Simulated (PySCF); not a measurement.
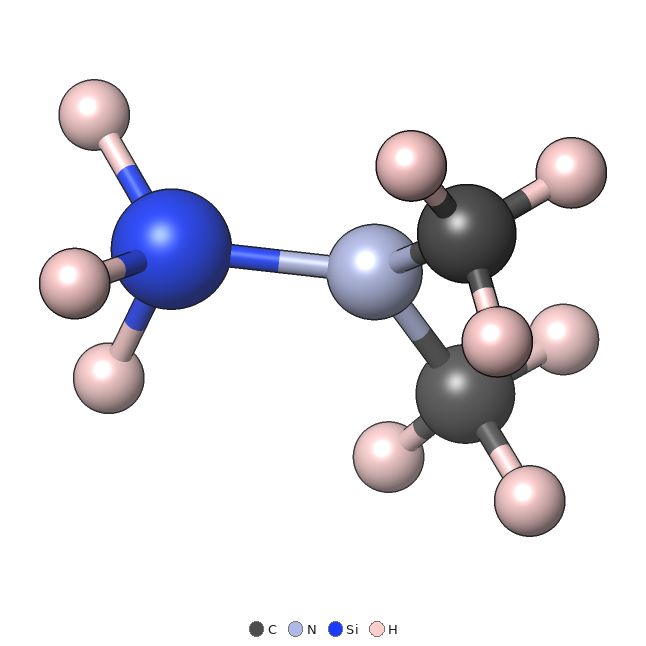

Ball-and-stick drawing of a structure.

Geometry: a frame of a GFN2-xTB molecular-dynamics simulation, not a minimum.

Describe the molecule.

It has 13 atoms: 2 carbon, 9 hydrogen, 1 nitrogen and 1 silicon (C2H9NSi). As SMILES it reads `CN(C)[SiH3]`. It has no ring. Among its groups: Si–H bond, Si–N bond. Coordination, clear cases only: 2 C tetrahedral; 1 Si tetrahedral.

Timing: the PBE0/pcSseg-1 NMR shielding run behind this (13 atoms in its input) took 21 s of wall time on one thread (processor not recorded).
